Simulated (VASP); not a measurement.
# Adsorption sites of NO on Au(111), part 3 of 7

Where does NO sit on Au(111), and how strongly does it bind?

VASP 6.6.1, plane waves and PAW; the level of theory is named at each step.

So far. Step 3 (The bulk reference, job self-consistent run, k-mesh …): The run ends at a pressure of 0.17 GPa. Step 4 (Relaxing the slab): The run ended after 7 ionic steps, 0.029 eV below its first step, once the forces on the free atoms met EDIFFG = -0.03.

## (5) Potential and states of the slab

Level of this step: RPBE; plane waves and PAW (Au) (VASP).

A static run writes the electrostatic potential without exchange and correlation (LVHAR), which is flat in the vacuum and gives the level to count from. The dipole correction cancels the field that unlike faces would set up across the vacuum.

File INCAR:

```
SYSTEM = Au
PREC = Normal
ENCUT = 440
EDIFF = 1E-06
NELM = 120
ISMEAR = 1
SIGMA = 0.15
LREAL = .FALSE.
ALGO = Fast
GGA = RP
NBANDS = 81
LASPH = .TRUE.
LORBIT = 11
LWAVE = .FALSE.
LCHARG = .FALSE.
KPAR = 4
IDIPOL = 3
LDIPOL = .TRUE.
DIPOL = 0.5 0.5 0.503
LVHAR = .TRUE.
LVACPOTAV = .TRUE.
NEDOS = 1500
```

File POSCAR:

```
Au
1.0
    5.9349673561      0.0000000000      0.0000000000
    2.9674836780      5.1398325010      0.0000000000
    0.0000000000      0.0000000000     19.8458805542
Au
12
Selective dynamics
Direct
    0.1666666700      0.1666666700      0.3779121800  F F F
    0.6666666700      0.1666666700      0.3779121800  F F F
    0.1666666700      0.6666666700      0.3779121800  F F F
    0.6666666700      0.6666666700      0.3779121800  F F F
    0.8333333300      0.3333333300      0.5026935761  T T T
    0.3333333300      0.3333333300      0.5026935761  T T T
    0.8333333300      0.8333333300      0.5026935761  T T T
    0.3333333300      0.8333333300      0.5026935761  T T T
    0.0000000000      0.0000000000      0.6274078850  T T T
    0.5000000000      0.0000000000      0.6274078850  T T T
    0.0000000000      0.5000000000      0.6274078850  T T T
    0.5000000000      0.5000000000      0.6274078850  T T T
```

File KPOINTS:

```
Automatic mesh
0
Gamma
6 6 1
0 0 0
```

The projector-augmented-wave data sets are Au (PBE family, release 64).

On the command line:

```sh
> mpirun -np 4 vasp_std
```

The log of the run:

```text
[... set-up lines as in an earlier step ...]
 entering main loop
       N       E                     dE             d eps       ncg     rms          rms(c)
DAV:   1     0.820768919631E+03    0.82077E+03   -0.52716E+04  1134   0.121E+03
DAV:   2     0.194121902529E+02   -0.80136E+03   -0.74147E+03  1346   0.258E+02
DAV:   3    -0.306813952968E+02   -0.50094E+02   -0.47874E+02  1281   0.586E+01
DAV:   4    -0.318310434741E+02   -0.11496E+01   -0.11433E+01  1394   0.917E+00
DAV:   5    -0.318644115265E+02   -0.33368E-01   -0.33329E-01  1289   0.154E+00    0.194E+01
RMM:   6    -0.296365268798E+02    0.22279E+01   -0.62124E+00  1161   0.939E+00    0.141E+01
RMM:   7    -0.295891515369E+02    0.47375E-01   -0.13866E+00  1204   0.381E+00    0.678E+00
RMM:   8    -0.295814612945E+02    0.76902E-02   -0.25637E-01  1225   0.181E+00    0.962E-01
RMM:   9    -0.295767339299E+02    0.47274E-02   -0.25772E-02  1239   0.494E-01    0.219E-01
RMM:  10    -0.295775067929E+02   -0.77286E-03   -0.59572E-03  1297   0.175E-01    0.128E-01
RMM:  11    -0.295784156773E+02   -0.90888E-03   -0.15180E-03  1273   0.110E-01    0.159E-01
RMM:  12    -0.295787051424E+02   -0.28947E-03   -0.51454E-04  1273   0.689E-02    0.239E-02
RMM:  13    -0.295789029096E+02   -0.19777E-03   -0.13208E-04  1354   0.271E-02    0.156E-02
RMM:  14    -0.295789797081E+02   -0.76799E-04   -0.36991E-05  1311   0.156E-02    0.553E-03
RMM:  15    -0.295790427138E+02   -0.63006E-04   -0.20214E-05  1116   0.857E-03    0.268E-03
RMM:  16    -0.295790521722E+02   -0.94584E-05   -0.31358E-06   854   0.410E-03    0.215E-03
RMM:  17    -0.295790809318E+02   -0.28760E-04   -0.15110E-05   966   0.512E-03    0.442E-03
RMM:  18    -0.295790815367E+02   -0.60496E-06   -0.65542E-07   726   0.233E-03
 -----------------------------------------------------------------------------
|                                                                             |
|           W    W    AA    RRRRR   N    N  II  N    N   GGGG   !!!           |
|           W    W   A  A   R    R  NN   N  II  NN   N  G    G  !!!           |
|           W    W  A    A  R    R  N N  N  II  N N  N  G       !!!           |
|           W WW W  AAAAAA  RRRRR   N  N N  II  N  N N  G  GGG   !            |
|           WW  WW  A    A  R   R   N   NN  II  N   NN  G    G                |
|           W    W  A    A  R    R  N    N  II  N    N   GGGG   !!!           |
|                                                                             |
|     Did not find any points to average over, which means that no vacuum     |
|     field-free region was found. Please increase the size of  your cell     |
|     in the dimension of the dipole correction to obtain accurate            |
|     workfunction values.                                                    |
|                                                                             |
 -----------------------------------------------------------------------------

   1 F= -.29579082E+02 E0= -.29578465E+02  d E =-.184923E-02
```

The job ended after 47 s (4 MPI ranks of Intel Xeon 6975P-C (Granite Rapids), shared host; peak memory 1.6 GiB; 3.1 min of CPU time).

Parts of OUTCAR (step 5):

```text
   NELECT =     132.0000    total number of electrons

 dipolmoment           0.000000      0.000000     -0.000101 electrons x Angstroem

 E-fermi :  -0.2921

 k-point     1 :       0.0000    0.0000    0.0000
  band No.  band energies     occupation
    ...
     59      -1.7646      2.00000
     60      -1.7463      2.00000
     61      -1.7463      2.00000
     62      -1.7463      2.00000
     63      -1.6673      2.00000
     64       0.2339     -0.00001
     65       0.2339     -0.00001
     66       0.2339     -0.00001
     67       0.3910     -0.00000
     68       0.9918     -0.00000
    ...

  Total      -11.8188588    -11.8188588      0.4302045      0.0000000      0.0000000      0.0000000
  in kB      -31.2786825    -31.2786825      1.1385390      0.0000000      0.0000000      0.0000000
  external PRESSURE =     -20.4729420 kB  Pullay stress =       0.0000000 kB

 POSITION                                       TOTAL-FORCE (eV/Angst)
 -----------------------------------------------------------------------------------
      1.48374      0.85664      7.50000        -0.000000      0.000000     -0.020076
      4.45123      0.85664      7.50000         0.000000     -0.000000     -0.020076
      2.96748      3.42656      7.50000         0.000000      0.000000     -0.020076
      5.93497      3.42656      7.50000        -0.000000     -0.000000     -0.020076
      5.93497      1.71328      9.97640        -0.000000      0.000000     -0.003251
      2.96748      1.71328      9.97640         0.000000     -0.000000     -0.003251
      7.41871      4.28319      9.97640         0.000000      0.000000     -0.003251
      4.45123      4.28319      9.97640        -0.000000      0.000000     -0.003251
      0.00000      0.00000     12.45146         0.000000      0.000000      0.023327
      2.96748      0.00000     12.45146         0.000000      0.000000      0.023327
      1.48374      2.56992     12.45146         0.000000      0.000000      0.023327
      4.45123      2.56992     12.45146         0.000000      0.000000      0.023327
 -----------------------------------------------------------------------------------
    total drift:                               -0.000002     -0.000001      0.005201

  FREE ENERGIE OF THE ION-ELECTRON SYSTEM (eV)
  ---------------------------------------------------
  free  energy   TOTEN  =       -29.5790815367 eV

  energy  without entropy=      -29.5772323041  energy(sigma->0) =      -29.57846513

 vacuum level on the upper side and lower side of the slab         4.885         4.886

[... 6 parts as in an earlier step ...]

[... 11 further parts left out ...]
```

This step gave:

```yaml
electronic_cycles: 18
fermi_energy: -0.2921 eV
dipole_moment: 0, 0, -1.01e-4 e·Å
vacuum_levels: 4.885, 4.886 eV
work_functions_of_the_upper_and_lower_face: 5.177, 5.178 eV
```

Zero at the Fermi level. Table of planar average of the electrostatic potential by height:

```
height (Å)  planar average of the electrostatic potential (eV)
         0                                                5.18
         1                                                5.18
         2                                                5.18
         3                                                5.18
         4                                                5.18
         5                                                5.12
         6                                                4.25
         7                                               -10.5
         8                                               -10.7
         9                                              0.0278
        10                                               -18.1
        11                                               0.564
        12                                               -11.9
        13                                               -9.26
        14                                                4.37
        15                                                5.13
        16                                                5.18
        17                                                5.18
        18                                                5.18
        19                                                5.18
```

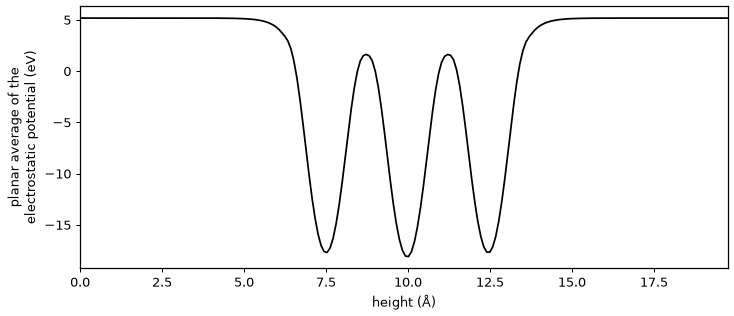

Planar average of the electrostatic potential against height.

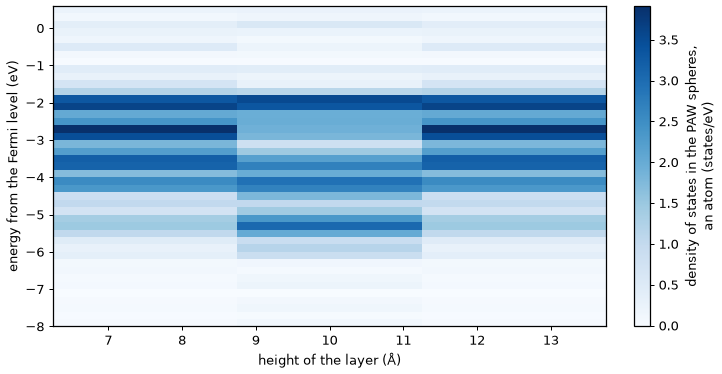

Density of states in the PAW spheres, an atom over height of the layer and energy from the Fermi level.

The map of layer states is cut here 0.5 eV above the Fermi level, so it leaves out the states above that.

The vacuum level lies 5.18 eV above the Fermi level at the upper face; both faces agree, as the slab has next to no dipole.

The program found no field-free point at its default tolerance, but its printed level agrees with the flat part of the planar average.

On this mesh the fine structure of the density of states is sampling noise, and high empty states may be cut by the number of bands.

## (6) The free molecule

This step: RPBE, spin-polarised, with small moments to start from; plane waves and PAW (N, O) (VASP 6.6.1).

System of this step: NO. The cell holds 2 atoms: 1 N and 1 O. Cell: a = 11.000 Å, b = 11.500 Å, c = 14.000 Å, α = 90.0°, β = 90.0°, γ = 90.0°. Vacuum lies along a, b and c.

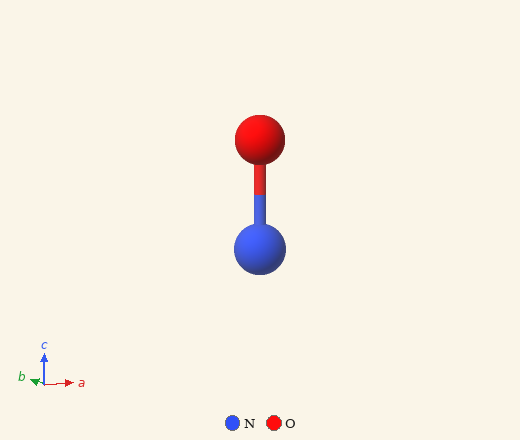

The cell of this step (nitrogen blue, oxygen red).

The adsorption energy needs the molecule on its own, relaxed in a large box with the same cutoff and functional.

File INCAR:

```
SYSTEM = NO
PREC = Normal
ENCUT = 440
EDIFF = 1E-05
NELM = 120
ISMEAR = 0
SIGMA = 0.01
LREAL = .FALSE.
ALGO = Normal
GGA = RP
NBANDS = 12
ISPIN = 2
MAGMOM = 0.6 0.6
LORBIT = 11
LWAVE = .FALSE.
LCHARG = .FALSE.
NCORE = 4
IBRION = 2
NSW = 30
ISIF = 2
EDIFFG = -0.03
POTIM = 0.4
MAXMIX = 40
ISYM = 0
```

File POSCAR:

```
NO
1.0
   11.0000000000      0.0000000000      0.0000000000
    0.0000000000     11.5000000000      0.0000000000
    0.0000000000      0.0000000000     14.0000000000
N O
1 1
Direct
    0.5000000000      0.5000000000      0.4585714300
    0.5000000000      0.5000000000      0.5414285700
```

File KPOINTS:

```
Automatic mesh
0
Gamma
1 1 1
0 0 0
```

The projector-augmented-wave data sets are N and O (PBE family, release 64).

On the command line:

```sh
> mpirun -np 4 vasp_gam
```

The log of the run:

```text
[banner, memory and clock lines left out]
running    4 mpi-ranks, on    1 nodes
 distrk:  each k-point on    4 cores,    1 groups
 distr:  one band on    4 cores,    1 groups

 POSCAR found type information on POSCAR N O
 POSCAR found :  2 types and       2 ions
 [... a notice as in an earlier step ...]

 LDA part: xc-table for (Slater+PW92), standard interpolation
 POSCAR, INCAR and KPOINTS ok, starting setup
 FFT: planning ... GRIDC
 FFT: planning ... GRID_SOFT
 FFT: planning ... GRID
 WAVECAR not read
 entering main loop
       N       E                     dE             d eps       ncg     rms          rms(c)
DAV:   1     0.119156737264E+03    0.11916E+03   -0.19435E+03    64   0.363E+02
DAV:   2     0.289540242252E+02   -0.90203E+02   -0.89128E+02    84   0.786E+01
DAV:   3    -0.927464130397E+01   -0.38229E+02   -0.38113E+02    68   0.817E+01
DAV:   4    -0.120969764110E+02   -0.28223E+01   -0.28219E+01    76   0.266E+01
DAV:   5    -0.121033326822E+02   -0.63563E-02   -0.63220E-02    60   0.123E+00    0.759E+00
DAV:   6    -0.117392131793E+02    0.36412E+00   -0.14469E+00    48   0.984E+00    0.389E+00
DAV:   7    -0.118303303890E+02   -0.91117E-01   -0.28343E-01    48   0.426E+00    0.207E+00
DAV:   8    -0.118819900552E+02   -0.51660E-01   -0.10328E-01    52   0.212E+00    0.590E-01
DAV:   9    -0.119275273883E+02   -0.45537E-01   -0.14125E-02    52   0.935E-01    0.403E-01
DAV:  10    -0.119452591464E+02   -0.17732E-01   -0.17611E-02    48   0.504E-01    0.709E-01
DAV:  11    -0.119353977583E+02    0.98614E-02   -0.21154E-02    52   0.593E-01    0.314E-01
DAV:  12    -0.119448745720E+02   -0.94768E-02   -0.77415E-03    48   0.401E-01    0.118E-01
DAV:  13    -0.119534772010E+02   -0.86026E-02   -0.64161E-04    48   0.241E-01    0.455E-02
DAV:  14    -0.119575259022E+02   -0.40487E-02   -0.20145E-04    56   0.121E-01    0.225E-02
DAV:  15    -0.119599155201E+02   -0.23896E-02   -0.20105E-04    56   0.777E-02    0.983E-03
DAV:  16    -0.119605667193E+02   -0.65120E-03   -0.55344E-05    52   0.422E-02    0.882E-03
DAV:  17    -0.119610895095E+02   -0.52279E-03   -0.51567E-05    56   0.436E-02    0.850E-03
DAV:  18    -0.119614237163E+02   -0.33421E-03   -0.70761E-05    56   0.411E-02    0.684E-03
DAV:  19    -0.119615379052E+02   -0.11419E-03   -0.10686E-05    56   0.195E-02    0.631E-03
DAV:  20    -0.119617366764E+02   -0.19877E-03   -0.18451E-05    48   0.209E-02    0.641E-03
DAV:  21    -0.119617899248E+02   -0.53248E-04   -0.62141E-06    56   0.132E-02    0.618E-03
DAV:  22    -0.119618145095E+02   -0.24585E-04   -0.43559E-06    48   0.109E-02    0.544E-03
DAV:  23    -0.119618355353E+02   -0.21026E-04   -0.37249E-06    52   0.998E-03    0.537E-03
DAV:  24    -0.119618445615E+02   -0.90262E-05   -0.11110E-06    56   0.711E-03
   1 F= -.11961845E+02 E0= -.11961845E+02  d E =-.119618E+02  mag=     1.0001
 curvature:   0.00 expect dE= 0.000E+00 dE for cont linesearch  0.000E+00
 trial: gam= 0.00000 g(F)=  0.197E+00 g(S)=  0.000E+00 ort = 0.000E+00 (trialstep = 0.100E+01)
 search vector abs. value=  0.197E+00
 bond charge predicted
       N       E                     dE             d eps       ncg     rms          rms(c)
DAV:   1    -0.115543486071E+02    0.40749E+00   -0.42665E+01    56   0.521E+01    0.264E+00
DAV:   2    -0.114284004292E+02    0.12595E+00   -0.86269E-01    48   0.699E+00    0.952E-01
DAV:   3    -0.114997229303E+02   -0.71323E-01   -0.58625E-02    48   0.187E+00    0.504E-01
DAV:   4    -0.115167440007E+02   -0.17021E-01   -0.29310E-02    48   0.114E+00    0.240E-01
DAV:   5    -0.115171013539E+02   -0.35735E-03   -0.14650E-02    48   0.724E-01    0.163E-01
DAV:   6    -0.115285472329E+02   -0.11446E-01   -0.24622E-03    52   0.496E-01    0.595E-02
DAV:   7    -0.115302667651E+02   -0.17195E-02   -0.26676E-03    48   0.322E-01    0.469E-02
DAV:   8    -0.115320656505E+02   -0.17989E-02   -0.37413E-04    48   0.148E-01    0.244E-02
DAV:   9    -0.115328506023E+02   -0.78495E-03   -0.13732E-04    48   0.126E-01    0.683E-03
DAV:  10    -0.115331678492E+02   -0.31725E-03   -0.46590E-05    48   0.466E-02    0.809E-03
DAV:  11    -0.115333964660E+02   -0.22862E-03   -0.19860E-05    48   0.337E-02    0.892E-03
DAV:  12    -0.115335162996E+02   -0.11983E-03   -0.18142E-05    52   0.316E-02    0.719E-03
DAV:  13    -0.115335676030E+02   -0.51303E-04   -0.64184E-06    48   0.172E-02    0.487E-03
DAV:  14    -0.115336122807E+02   -0.44678E-04   -0.46717E-06    52   0.137E-02    0.454E-03
DAV:  15    -0.115336347054E+02   -0.22425E-04   -0.77019E-06    48   0.167E-02    0.534E-03
DAV:  16    -0.115336468537E+02   -0.12148E-04   -0.67248E-06    48   0.131E-02    0.463E-03
DAV:  17    -0.115336520392E+02   -0.51854E-05   -0.21962E-06    48   0.973E-03
   2 F= -.11533652E+02 E0= -.11533652E+02  d E =0.428193E+00  mag=     1.0001
[...]
3 F= -.11973714E+02 E0= -.11973714E+02  d E =-.118695E-01  mag=     1.0001
 curvature:  -0.09 expect dE=-0.213E-04 dE for cont linesearch -0.213E-04
 ZBRENT: interpolating
 opt :   0.1233  next Energy=   -11.973728 (dE=-0.119E-01)
 bond charge predicted
       N       E                     dE             d eps       ncg     rms          rms(c)
DAV:   1    -0.119737290266E+02   -0.11527E-04   -0.78311E-04    48   0.228E-01    0.129E-02
DAV:   2    -0.119737281660E+02    0.86067E-06   -0.15490E-05    48   0.325E-02
   4 F= -.11973728E+02 E0= -.11973728E+02  d E =-.118836E-01  mag=     1.0001
 curvature:  -0.06 expect dE=-0.108E-06 dE for cont linesearch -0.108E-06
 trial: gam= 0.00000 g(F)=  0.175E-05 g(S)=  0.000E+00 ort =-0.588E-03 (trialstep = 0.825E+00)
 search vector abs. value=  0.175E-05
 reached required accuracy - stopping structural energy minimisation
```

Elapsed: 23 s, on 4 MPI ranks; peak memory 1.1 GiB; 88 s of CPU time.

OUTCAR, selected parts (step 6):

```text
   k-points           NKPTS =      1   k-points in BZ     NKDIM =      1   number of bands    NBANDS=     12

   ENCUT  =  440.0 eV  32.34 Ry    5.69 a.u.  18.81 19.67 23.94*2*pi/ulx,y,z

   NELECT =      11.0000    total number of electrons

 E-fermi :  -4.5420

 spin component 1
 k-point     1 :       0.0000    0.0000    0.0000
  band No.  band energies     occupation
    ...
      2     -16.9443      1.00000
      3     -12.5704      1.00000
      4     -12.5585      1.00000
      5     -11.5794      1.00000
      6      -4.6151      1.00000
      7      -4.3610      0.00000
      8      -0.3242      0.00000
      9       0.4335      0.00000
     10       0.5519      0.00000
     11       0.7253      0.00000
    ...

 spin component 2
 k-point     1 :       0.0000    0.0000    0.0000
  band No.  band energies     occupation
      1     -30.6830      1.00000
      2     -16.1716      1.00000
      3     -12.3008      1.00000
      4     -11.2495      1.00000
      5     -11.0523      1.00000
      6      -3.9519      0.00000
      7      -2.6980      0.00000
      8      -0.1964      0.00000
      9       0.5246      0.00000
     10       0.6236      0.00000
    ...

  Total       -0.4092897     -0.4706525     -0.3777522      0.0579447     -0.0000000      0.0000001
  in kB       -0.3702737     -0.4257870     -0.3417426      0.0524210     -0.0000000      0.0000001
  external PRESSURE =      -0.3792678 kB  Pullay stress =       0.0000000 kB

 POSITION                                       TOTAL-FORCE (eV/Angst)
 -----------------------------------------------------------------------------------
      5.50000      5.75000      6.41240         0.000000     -0.000000      0.004768
      5.50000      5.75000      7.58760        -0.000000      0.000000     -0.004768
 -----------------------------------------------------------------------------------
    total drift:                                0.000000     -0.000000      0.005493

  FREE ENERGIE OF THE ION-ELECTRON SYSTEM (eV)
  ---------------------------------------------------
  free  energy   TOTEN  =       -11.9737281660 eV

  energy  without entropy=      -11.9737281660  energy(sigma->0) =      -11.97372817

 magnetization (x)
# of ion       s       p       d       tot
------------------------------------------
    1        0.009   0.441   0.000   0.450
    2        0.003   0.257   0.000   0.260
--------------------------------------------------
tot          0.012   0.698   0.000   0.710

[... 1 part as in an earlier step ...]

[... 7 further parts left out ...]
```

The steps of the relaxation:

```
step  energy less that of the first step (eV)  largest force (eV/Å)
   1                                   0.0000                1.5965
   2                                   0.4282                7.0764
   3                                  -0.0119                0.0549
   4                                  -0.0119                0.0048
```

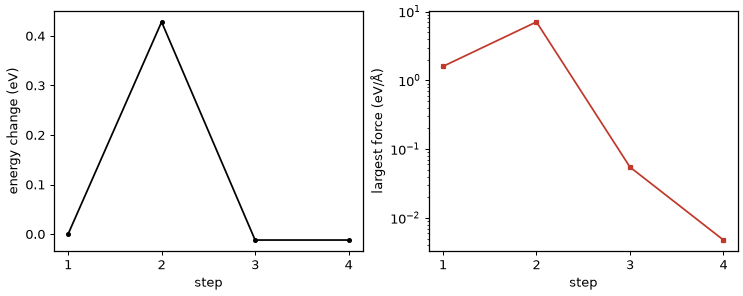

Energy and largest force along the relaxation.

Final coordinates:

```xyz
2
Lattice="11.0000 0.0000 0.0000 0.0000 11.5000 0.0000 0.0000 0.0000 14.0000" Properties=species:S:1:pos:R:3
N     5.5000    5.7500    6.4124
O     5.5000    5.7500    7.5876
```

Numbers from this step:

* electronic cycles: 56
* electrons: 11
* free energy (TOTEN): -11.97 eV
* moment of the cell, from the last line of the log: 1 μB
* gap between the highest filled and lowest empty level: 0.2541 eV

Spin moment in the PAW sphere by atom:

```
atom  spin moment in the PAW sphere (μB)
  N1                               0.450
  O2                               0.260
```

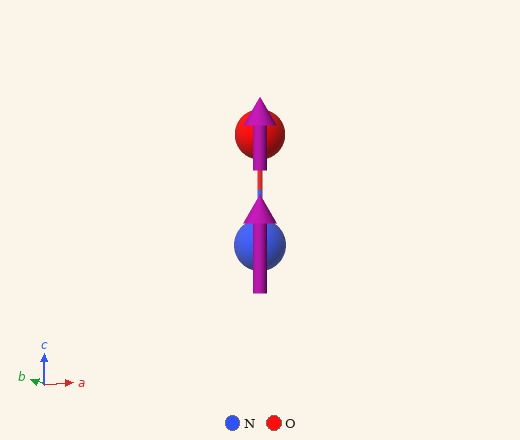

Spin moment in the PAW sphere as arrows, the longest 0.45 μB. Up and down stand for the sign. Arrows give size and sign along the axis of quantisation, drawn up and down the page.

The run ended after 4 ionic steps, 0.012 eV below its first step, once the forces on the free atoms met EDIFFG = -0.03.

Energy at zero smearing: -11.97373 eV.

(Part 3 of 7 ends here.)

[Lines on the potential files, build, host, timing and source positions are cut from VASP's logs without a mark.]

[Logs are printed without paths, hosts, clocks, repeated set-up lines and the standing remarks that a program may print on its own settings, such as how far it seeks lower states.]

[Hosts, paths, dates, database ids (printed as entryN), source tags and the programs' standing remarks are cut or masked in the printed files.]

[Runs that stopped without an error message from VASP are left out.]

[In band tables of VASP the shares of atoms and orbitals are scaled to a sum of 1 inside the atoms' spheres.]
